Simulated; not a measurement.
**Au(100) + 2 layers V(100) / 5.0 Å vacuum / Au(100) under bias**

How does Au(100) + 2 layers V(100) / 5.0 Å vacuum / Au(100) conduct as the bias rises, and where does the voltage fall?

Main program and level: unnamed code; plane-wave DFT, PBE, PAW files; density and current solved under bias between two reservoirs (Landauer), atoms on ideal sites; PAW set soft_1.

## Step 1: Starting point

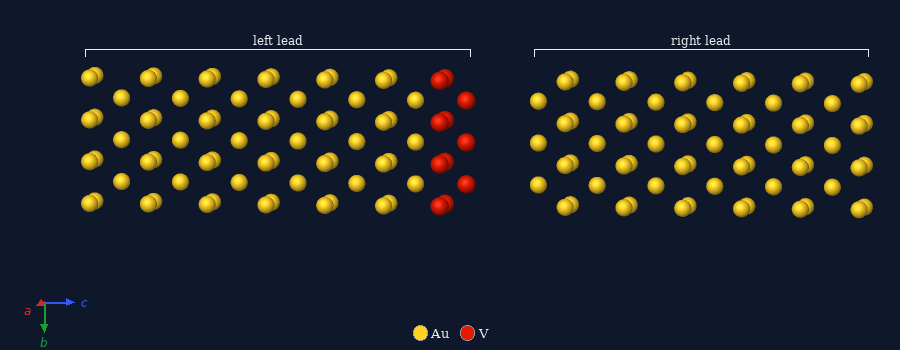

The starting structure, seen from the side, with the c axis across the page (gold yellow, vanadium red). 1×3×1 cells are drawn. Some periodic images of atoms are drawn too.

The cell holds 26 atoms: 24 Au and 2 V. Its edges and angles: a = 2.884 Å, b = 2.884 Å, c = 67.379 Å, α = 90.0°, β = 90.0°, γ = 90.0°. It derives from Au and V. Regions: left lead, 14 atoms (12 Au and 2 V); right lead, 12 atoms (12 Au). Vacuum lies along c.

## Step 2: Current against voltage

The density is solved on a 7×7 mesh with one point along the slab's normal, since vacuum closes the cell; the transmission takes a finer 20×20 mesh, because tunnelling weighs small parts of the zone. The current is taken at 300 K, and the energy step of 0.036 eV resolves that Fermi function; the density is filled with the wider smearing of 0.1 eV, which the coarser mesh needs. The outer part of each lead acts as a reservoir. Both signs of the bias are run because the two electrodes differ.

Input file input.yaml:

```yaml
crystal:
  lattice:
    - [2.8837582304, 0.0, 0.0]
    - [0.0, 2.8837582304, 0.0]
    - [0.0, 0.0, 67.37922092]
  atoms:
    - { symbol: Au, position: [0.0, 0.0, 0.1038895954] }
    - { symbol: Au, position: [0.5, 0.5, 0.1341530056] }
    - { symbol: Au, position: [0.0, 0.0, 0.1644164158] }
    - { symbol: Au, position: [0.5, 0.5, 0.1946798259] }
    - { symbol: Au, position: [0.0, 0.0, 0.2249432361] }
    - { symbol: Au, position: [0.5, 0.5, 0.2552066463] }
    - { symbol: Au, position: [0.0, 0.0, 0.2854700565] }
    - { symbol: Au, position: [0.5, 0.5, 0.3157334666] }
    - { symbol: Au, position: [0.0, 0.0, 0.3459968768] }
    - { symbol: Au, position: [0.5, 0.5, 0.376260287] }
    - { symbol: Au, position: [0.0, 0.0, 0.4065236972] }
    - { symbol: Au, position: [0.5, 0.5, 0.4367871073] }
    - { symbol: V, position: [0.0, 0.0, 0.4642812212] }
    - { symbol: V, position: [0.5, 0.5, 0.4890060388] }
    - { symbol: Au, position: [0.5, 0.5, 0.5632128927] }
    - { symbol: Au, position: [0.0, 0.0, 0.5934763028] }
    - { symbol: Au, position: [0.5, 0.5, 0.623739713] }
    - { symbol: Au, position: [0.0, 0.0, 0.6540031232] }
    - { symbol: Au, position: [0.5, 0.5, 0.6842665334] }
    - { symbol: Au, position: [0.0, 0.0, 0.7145299435] }
    - { symbol: Au, position: [0.5, 0.5, 0.7447933537] }
    - { symbol: Au, position: [0.0, 0.0, 0.7750567639] }
    - { symbol: Au, position: [0.5, 0.5, 0.8053201741] }
    - { symbol: Au, position: [0.0, 0.0, 0.8355835842] }
    - { symbol: Au, position: [0.5, 0.5, 0.8658469944] }
    - { symbol: Au, position: [0.0, 0.0, 0.8961104046] }
kpoints:
  mp_grid: { grid: [7, 7, 1] }
hamiltonian:
  xc: pbe
  pseudopotentials: { kind: paw, paw: { folder: soft_1 } }
scf:
  occupations: { method: fermi_dirac, width: 0.1 }
  max_iter: 80
output:
  current_voltage:
    leads: [[5, 7], [19, 21]]
    bias: [0.5, -0.5, 1.0, -1.0]
    kmesh: [20, 20]
    de: 0.036
    electrode_ends: [13, 14]
  write_potential: true
  write_density: true
  volumetric_format: npy
  elf: true
```

Run with:

```console
$ dft run input.yaml --threads 4 --pin off --max-ram 15360MiB --backend cpu --events-out ev --progress --plain --runs-dir out
```

Numbers of over 12 decimals in the logs are rounded to 6 here.

The program printed:

```text
Engine: dft, x86_64-unknown-linux-gnu
Pseudopotentials: kind: paw
Pseudopotential: Au, paw, valence charge 19, recommended cutoff 420 eV (normal), soft_1/Au.paw
Pseudopotential: V, paw, valence charge 13, recommended cutoff 420 eV (normal), soft_1/V.paw
Functional definition: PBE
  parameter kappa = 0.804
  parameter beta = 0.066725
  exchange = pbe_x(kappa = kappa, mu = beta*pi^2/3)
  correlation = pbe_c(beta = beta)
Crystal: 26 atoms, lattice volume = 560.330 Å³
Basis set: ecut = 420 eV, 10893 PW (Γ)
Bands: 290, of which v1, the nominal top of the filled ones, is band 241 counted from 1 (240 counted from 0)
Symmetry: 8 space group operations
Space group: P4mm (ITA 99), of the structure as read, at distance tolerance 8.2e-5 Å
k-points: 10 of 49
Non-local potential: Au, projectors of the file, l = 0: 3, l = 1: 2, l = 2: 2, l = 3: 1
Non-local potential: V, projectors of the file, l = 0: 3, l = 1: 2, l = 2: 3, l = 3: 1
PAW form: soft (Blöchl's): semilocal exchange-correlation on the pseudo side does not see the compensation charge
PAW one-centre angular grid: Au, 590 points (default); XC on 64 Gauss nodes
PAW one-centre angular grid: V, 590 points (default); XC on 64 Gauss nodes
Initial wavefunctions: pseudopotential atomic-orbital guess
Functional: x = pbe(κ = 0.804, μ = 0.219515), c = pbe(β = 0.066725)
SCF iter   1: F=—  HF=-321478.033119 eV  |F-HF|=—  |Δ(HF+E_count)|=         —  Δρ=1.94e-1  dr2=7.22e3  ethr=3.10e-3  ⟨swp⟩=5.5  Hψ=10368  notcnv=0  defer=155
preconditioner: auto → LDOS  [metal: Δε(μ)=0.030 eV  Ē_g=8.464 eV  σ=0.100 eV  W_gap=0.08  n_scr=188 (ndim 8)  ℏωp=26.0 eV  f_vac=0.200  D(μ)=21.57/eV (n_scr^D=180)  β→1.0]
SCF iter   2: F=—  HF=-321466.098246 eV  |F-HF|=—  |Δ(HF+E_count)|=    1.19e1  Δρ=1.22e-1  dr2=1.44e2  ethr=3.10e-3  ⟨swp⟩=3.8  Hψ=6565  notcnv=0  defer=292
SCF iter   3: F=—  HF=-321450.902970 eV  |F-HF|=—  |Δ(HF+E_count)|=    1.52e1  Δρ=2.74e-2  dr2=4.11e1  ethr=3.10e-3  ⟨swp⟩=3.0  Hψ=6025  notcnv=0  defer=281
SCF iter   4: F=—  HF=-321450.886694 eV  |F-HF|=—  |Δ(HF+E_count)|=   1.63e-2  Δρ=1.51e-2  dr2=1.24e1  ethr=3.10e-3  ⟨swp⟩=2.1  Hψ=3032  notcnv=0  defer=273
SCF iter   5: F=—  HF=-321450.856653 eV  |F-HF|=—  |Δ(HF+E_count)|=   3.00e-2  Δρ=3.67e-3  dr2=6.12e-1  ethr=2.57e-3  ⟨swp⟩=2.1  Hψ=3177  notcnv=0  defer=272
SCF iter   6: F=—  HF=-321450.849695 eV  |F-HF|=—  |Δ(HF+E_count)|=   6.96e-3  Δρ=1.64e-3  dr2=3.13e-2  ethr=1.27e-4  ⟨swp⟩=2.1  Hψ=3609  notcnv=0  defer=266
SCF iter   7: F=—  HF=-321450.851872 eV  |F-HF|=—  |Δ(HF+E_count)|=   2.18e-3  Δρ=5.63e-4  dr2=1.31e-2  ethr=6.49e-6  ⟨swp⟩=2.4  Hψ=4132  notcnv=0  defer=266
SCF iter   8: F=—  HF=-321450.851787 eV  |F-HF|=—  |Δ(HF+E_count)|=   8.49e-5  Δρ=2.49e-4  dr2=3.53e-3  ethr=2.73e-6  ⟨swp⟩=1.3  Hψ=2641  notcnv=0  defer=266
SCF iter   9: F=—  HF=-321450.851831 eV  |F-HF|=—  |Δ(HF+E_count)|=   4.44e-5  Δρ=4.76e-5  dr2=2.03e-5  ethr=7.32e-7  ⟨swp⟩=2.0  Hψ=2929  notcnv=0  defer=266
SCF iter  10: F=—  HF=-321450.851221 eV  |F-HF|=—  |Δ(HF+E_count)|=   6.11e-4  Δρ=2.75e-5  dr2=8.62e-6  ethr=4.22e-9  ⟨swp⟩=2.9  Hψ=5739  notcnv=0  defer=266
SCF iter  11: F=—  HF=-321450.851221 eV  |F-HF|=—  |Δ(HF+E_count)|=   2.80e-7  Δρ=1.29e-5  dr2=2.52e-6  ethr=1.79e-9  ⟨swp⟩=2.2  Hψ=4171  notcnv=0  defer=266
SCF iter  12: F=-321450.851221 eV  HF=-321450.851221 eV  |F-HF|=4.46e-8  |Δ(HF+E_count)|=   8.85e-8  Δρ=2.52e-6  dr2=9.00e-8  ethr=2.07e-11  ⟨swp⟩=13.7  Hψ=16603  notcnv=0
SCF 1 converged in 12 iterations: F = -321450.851221 eV  dr2 = 9.00e-8
[...]
bias +0 V, iteration  1: dr2 2.44e-1 eV, mean Fermi level 14.7470 eV
bias +0 V, iteration  2: dr2 1.61e-2 eV, mean Fermi level 14.7468 eV
bias +0 V, iteration  3: dr2 2.10e-3 eV, mean Fermi level 14.7502 eV
bias +0 V, iteration  4: dr2 2.65e-4 eV, mean Fermi level 14.7514 eV
bias +0 V, iteration  5: dr2 1.15e-5 eV, mean Fermi level 14.7516 eV
bias +0 V, iteration  6: dr2 2.15e-7 eV, mean Fermi level 14.7517 eV
bias +0 V, iteration  7: dr2 5.78e-8 eV, mean Fermi level 14.7517 eV
bias +0.5 V, iteration  1: dr2 7.18e1 eV, mean Fermi level 14.6438 eV
bias +0.5 V, iteration  2: dr2 1.25e1 eV, mean Fermi level 14.7031 eV
bias +0.5 V, iteration  3: dr2 4.58e-2 eV, mean Fermi level 14.7441 eV
bias +0.5 V, iteration  4: dr2 4.41e-3 eV, mean Fermi level 14.7449 eV
bias +0.5 V, iteration  5: dr2 3.18e-3 eV, mean Fermi level 14.7426 eV
bias +0.5 V, iteration  6: dr2 1.36e-3 eV, mean Fermi level 14.7433 eV
bias +0.5 V, iteration  7: dr2 6.07e-5 eV, mean Fermi level 14.7440 eV
[...]
bias -1 V, iteration  5: dr2 1.22e-4 eV, mean Fermi level 14.7708 eV
bias -1 V, iteration  6: dr2 3.03e-5 eV, mean Fermi level 14.7706 eV
bias -1 V, iteration  7: dr2 1.99e-6 eV, mean Fermi level 14.7705 eV
bias -1 V, iteration  8: dr2 1.32e-7 eV, mean Fermi level 14.7705 eV
bias -1 V, iteration  9: dr2 3.96e-8 eV, mean Fermi level 14.7705 eV
transmission: 251 of 2508 steps passed
transmission: 506 of 2508 steps passed
[...]
transmission: 2640 of 2640 steps passed
WARN: The output density's exchange-correlation potential varies sharply where the density is thin. Do not read a vacuum level from v_tot or v_xc, or from such a field of the output density. On a cell that repeats whose density bears no net charge and no dipole along the vacuum's axis use v_es (v_loc + v_h of the components); under efield.dipole_correction with no amplitude use v_es + v_field, which holds any externa [...]
SCF converged after 12 iterations
Free energy (F): -321450.851221 eV
Harris-Foulkes:  -321450.851221 eV  (|F-HF|=4.46e-8)
Internal energy: -321450.472818 eV  (E = F + TS)
E sigma→0 (E₀):  -321450.662020 eV
Entropy (-TS):   -0.378402 eV (-14.554 meV/atom)
Fermi energy:    14.737739 eV
--- Per-component energies (eV) ---
  E_band       = -7978.813494
  E_kinetic    = 14464.522350
  E_local      = -750015.576081  (includes V_loc(G=0)·N_el)
  E_nonlocal   = 2515.149461
  E_hartree    = 370777.191830
  E_xc         = -5397.439621
  E_vxc        = -6566.574529  (∫ρ·V_xc dr)
  E_paw        = -235808.872502  (= ΣΔE_a)
  E_vpaw       = -9930.735964  (= ΣTr[D̂ρ^β])
  E_aug_tail   = 0.042815  (compensation charges beyond the density's cutoff)
  E_ewald      = 282014.508930
  E_smearing   = -0.378402  (= −TS)
  E_closure    = 0.000000  (closes the sum)
  Σ components = -321450.851221   (vs F -321450.851221, Δ=0.00e0)
--- Band table (eV; the first three rows and the last of 10) ---
  k-point 0: bands = [... 237 lower, 12.9893, 12.9951, 13.0446, 13.0446, 13.0872, 13.0872, 13.1171, 13.1171, ... 45 higher]
  k-point 1: bands = [... 237 lower, 12.9411, 12.9822, 13.0771, 13.0800, 13.0882, 13.1283, 13.7166, 13.7827, ... 45 higher]
  k-point 2: bands = [... 237 lower, 12.9853, 13.0764, 13.2598, 13.4923, 13.8420, 14.1328, 14.3359, 14.5506, ... 45 higher]
  k-point 9: bands = [... 237 lower, 16.3474, 16.3943, 16.6667, 16.7643, 16.8759, 16.8771, 17.0384, 17.2222, ... 45 higher]
--- Current–voltage curve ---
  leads      : [5, 7] from 7.00 to 29.43 and [19, 21] from 37.95 to 60.38 Å, reservoirs outside 21.27 and 46.11
  electrodes : end at 32.95 and 37.95 Å
  density    : 309 bands, filled at a thermal energy of 1.000e-1 eV; current at 300 K
  bias (V)   current (A)   every other point   every other energy   edges, levels   drop (V)   electrons moved   misfit (meV)   iterations
        +0      0.0000e0            0.0000e0             0.0000e0        0.0000e0     +0.000            0.00e0          185.7   7
      +0.5     4.5746e-6           4.2487e-6            4.5662e-6      6.4236e-12     +0.454           4.68e-3          184.2   10
      -0.5    -2.1579e-6          -2.2122e-6           -2.1643e-6      5.9683e-12     -0.476          -6.97e-3          182.6   9
        +1     8.3866e-6           8.1020e-6            8.4051e-6       2.9639e-9     +0.900           1.02e-2          179.9   8
        -1    -5.2562e-6          -5.3246e-6           -5.2404e-6      6.0275e-11     -0.940          -1.08e-2          177.5   9
  At 0 V the conductance is 4.4511e-6 S, 5.3524e13 S/m².
```

Wall time 11 min (4 threads of Intel Xeon 6975P-C (Granite Rapids), shared host); peak memory 4.5 GiB.

This run has no spin polarisation, although V can carry a moment.

Numbers from this step:

```yaml
free_energy: -321450.8512 eV
energy_at_zero_smearing: -321450.6620 eV
fermi_energy: 14.74 eV
conductance_at_0_v: 5.35e13 S/m²
conductance_at_0_v_per_cell: 0.05745 G₀
current_at_0p5_v: 4.57e-6 A
voltage_drop_at_0p5_v: 0.4537 V
current_at_minus_0p5_v: -2.16e-6 A
voltage_drop_at_minus_0p5_v: -0.4763 V
current_at_1_v: 8.39e-6 A
voltage_drop_at_1_v: 0.9002 V
current_at_minus_1_v: -5.26e-6 A
voltage_drop_at_minus_1_v: -0.9401 V
cell_area: 8.316 Å²
i_v_at_the_lowest_positive_bias_per_cell: 0.1181 G₀
```

Cell area 8.316 Å². Current through one cell, I against bias:

```
bias (V)  current through one cell, I (μA)
  -1.000                             -5.26
  -0.500                             -2.16
   0.000                                 0
   0.500                              4.57
   1.000                              8.39
```

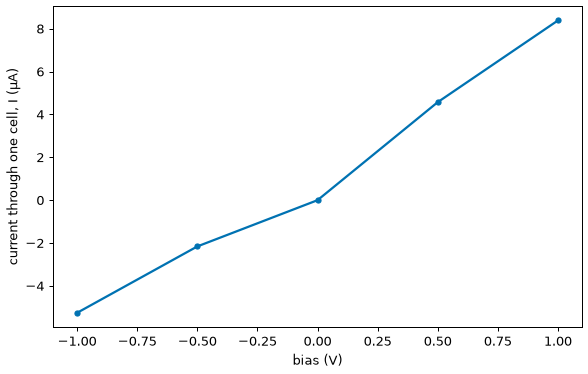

Current through one cell, I against bias.

Curves for up to five of the biases; the window between the two Fermi levels is ±V/2. Transmission per spin, zone mean against energy, zero at the mean Fermi level; read off at these points:

| energy (eV) | 0 V | 0.5 V | -0.5 V | 1 V | -1 V |
| --- | --- | --- | --- | --- | --- |
| -0.60 | - | - | - | 0.0233 | 0.0884 |
| -0.43 | - | 0.0700 | 0.130 | 0.0426 | 0.0452 |
| -0.40 | - | 0.0808 | 0.104 | 0.0432 | 0.0497 |
| -0.25 | 0.131 | 0.189 | 0.0547 | 0.0814 | 0.0498 |
| -0.20 | 0.130 | 0.171 | 0.0514 | 0.104 | 0.0351 |
| -0.11 | 0.0727 | 0.153 | 0.0649 | 0.165 | 0.0431 |
| -0.04 | 0.0618 | 0.151 | 0.0497 | 0.211 | 0.0616 |
| 0.00 | 0.0527 | 0.137 | 0.0405 | 0.195 | 0.0592 |
| 0.07 | 0.0791 | 0.0942 | 0.0579 | 0.179 | 0.0558 |
| 0.20 | 0.0536 | 0.0583 | 0.0718 | 0.138 | 0.0660 |
| 0.40 | - | 0.0626 | 0.0677 | 0.0603 | 0.122 |
| 0.60 | - | - | - | 0.0740 | 0.122 |

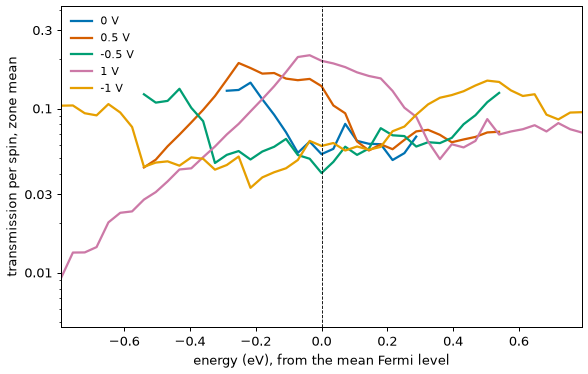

Transmission per spin, zone mean, plotted against energy.

The open channels of the leads at 0 V, zone mean by energy, zero at the Fermi level:

| energy (eV) | channels left | channels right |
| --- | --- | --- |
| -0.288 | 0.892 | 0.892 |
| -0.252 | 0.902 | 0.902 |
| -0.216 | 0.912 | 0.912 |
| -0.180 | 0.912 | 0.912 |
| -0.144 | 0.932 | 0.912 |
| -0.108 | 0.932 | 0.932 |
| -0.072 | 0.932 | 0.932 |
| -0.036 | 0.953 | 0.953 |
| 0.000 | 0.953 | 0.953 |
| 0.036 | 0.953 | 0.953 |
| 0.072 | 0.953 | 0.943 |
| 0.108 | 0.953 | 0.953 |
| 0.144 | 0.953 | 0.953 |
| 0.180 | 0.963 | 0.963 |
| 0.216 | 0.963 | 0.963 |
| 0.252 | 0.963 | 0.963 |
| 0.288 | 0.983 | 0.983 |

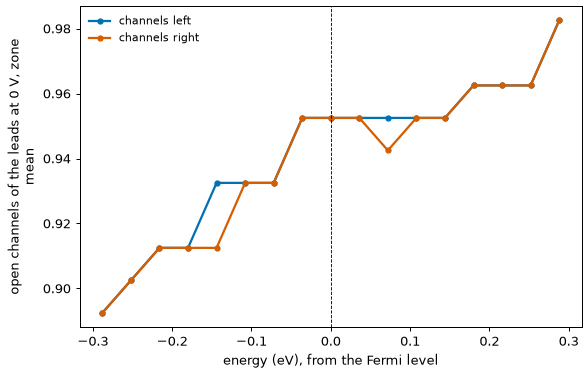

Open channels of the leads at 0 V, zone mean, plotted against energy.

Table of Hartree potential energy less that at 0 V, planar mean by z:

```
z (Å)  0.5 V (eV)  -0.5 V (eV)  1 V (eV)  -1 V (eV)
    0     -0.0132      0.00592   -0.0210     0.0150
   10       0.239       -0.236     0.476     -0.475
   20       0.220       -0.225     0.437     -0.449
   30       0.222       -0.226     0.443     -0.446
   40      -0.235        0.246    -0.469      0.479
   50      -0.238        0.252    -0.478      0.496
   60      -0.255        0.259    -0.511      0.514
```

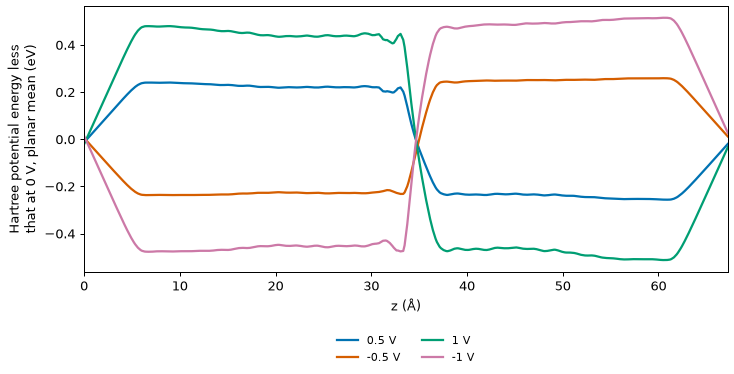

Hartree potential energy less that at 0 V, planar mean against z.

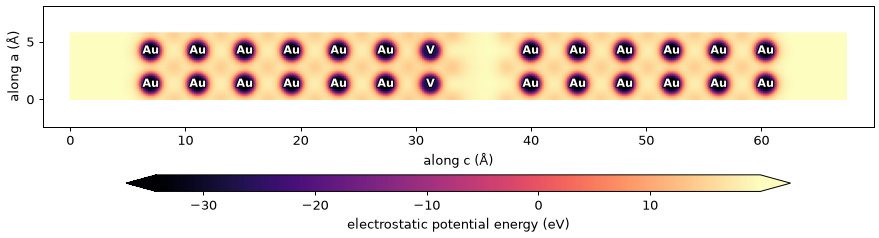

Electrostatic potential energy in the ca plane at fractional y = 0.000, with atoms of Au and V within 0.2 Å of it. With pseudopotentials it is smooth inside the atoms' cores, unlike the true potential. The map starts off the cell's origin, so that atoms lie inside it.

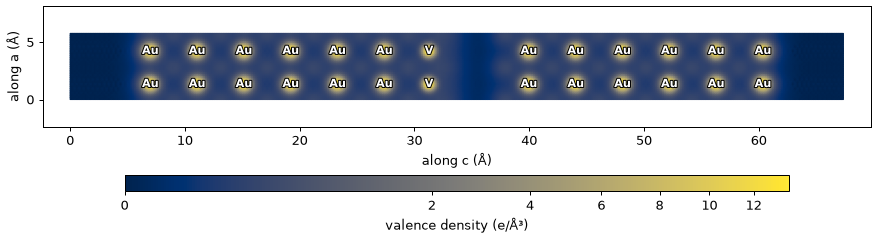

Valence density in the ca plane at fractional y = 0.000, with atoms of Au and V within 0.2 Å of it. It is the smooth field of the valence electrons, not physical close to the nuclei. The map starts off the cell's origin, so that atoms lie inside it. The colour scale is stretched toward low values.

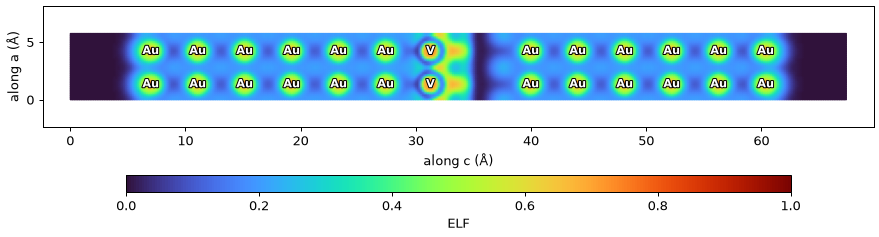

ELF in the ca plane at fractional y = 0.000, with atoms of Au and V within 0.2 Å of it. It is the smooth field of the valence electrons, not physical close to the nuclei. The map starts off the cell's origin, so that atoms lie inside it.

The biased cycles converged, and the potential of a lead differs from one period to the next by at most 186 meV, more than the few hundredths of an eV wanted.

By hand: at 1 V the transmission averages 0.110 per spin between −V/2 and V/2, so I ≈ G0 T V = 7.748×10⁻⁵ S × 0.110 × 1 V = 8.5e-6 A, against 8.4e-6 A from the program's sum.

## Step 3: Slope of the curve

This step: plane-wave DFT, PBE, PAW files; density and current solved under bias between two reservoirs (Landauer), differences of the sweep; PAW set soft_1.

Table of dI/dV by differences by bias:

| bias (V) | dI/dV by differences (G0 a cell) |
| --- | --- |
| -0.750 | 0.0800 |
| -0.250 | 0.0557 |
| 0.250 | 0.118 |
| 0.750 | 0.0984 |

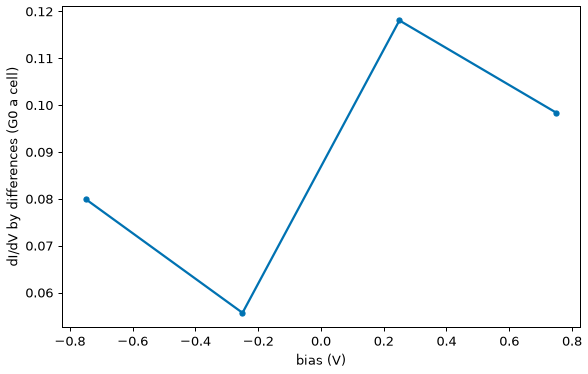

dI/dV by differences, plotted against bias.

Rectification, by row:

| \|V\| (V) | I(+V) / \|I(-V)\| |
| --- | --- |
| 0.5 | 2.12 |
| 1 | 1.596 |

## Step 4: Summary of results

```json
{
  "conductance at 0 V": "5.4e13 S/m²",
  "current density at -1 V": "-6.32e13 A/m²",
  "current density at -0.5 V": "-2.59e13 A/m²",
  "current density at 0.5 V": "5.50e13 A/m²",
  "current density at 1 V": "1.01e14 A/m²",
  "voltage drop at 1 V": "0.900 V"
}
```

**Reading.** The junction passes 1.0e14 A/m² at 1 V and has a conductance of 5.4e13 S/m² at 0 V. With 0.057 G0 per surface cell the junction lies between tunnelling and contact. 90.0 % of the bias falls between the cuts in the two leads at 1 V, the rest at the reservoirs. From 0.5 to 1 V in size, I/V changes by a factor of 0.92 on the positive branch (near linear) and 1.2 on the negative one (superlinear). The conductance at 0 V is 0.49 times I/V at 0.5 V: the 0 V transmission averaged over ±0.25 eV is 0.074; the step from there to 0.12 is the change of the transmission under bias. At ±1 V the current is 1.6 times larger when the lower lead has the higher Fermi level, and the half mesh gives the same sense (1.5). The leads' potential fails to repeat by up to 186 meV, more than the few hundredths of an eV wanted. On every other k-point the current differs by up to 7.1 % (at 0.5 V), a sign, though no proof, that the mesh serves. Spin-orbit coupling is left out, which matters for Au. V(100) is compressed by 4.7 % in plane to fit Au(100), at its own atomic volume.

[Logs are printed without paths, hosts, clocks, repeated set-up lines and the standing remarks that a program may print on its own settings, such as how far it seeks lower states.]

[Hosts, paths, dates, database ids (printed as entryN), source tags and the programs' standing remarks are cut or masked in the printed files.]
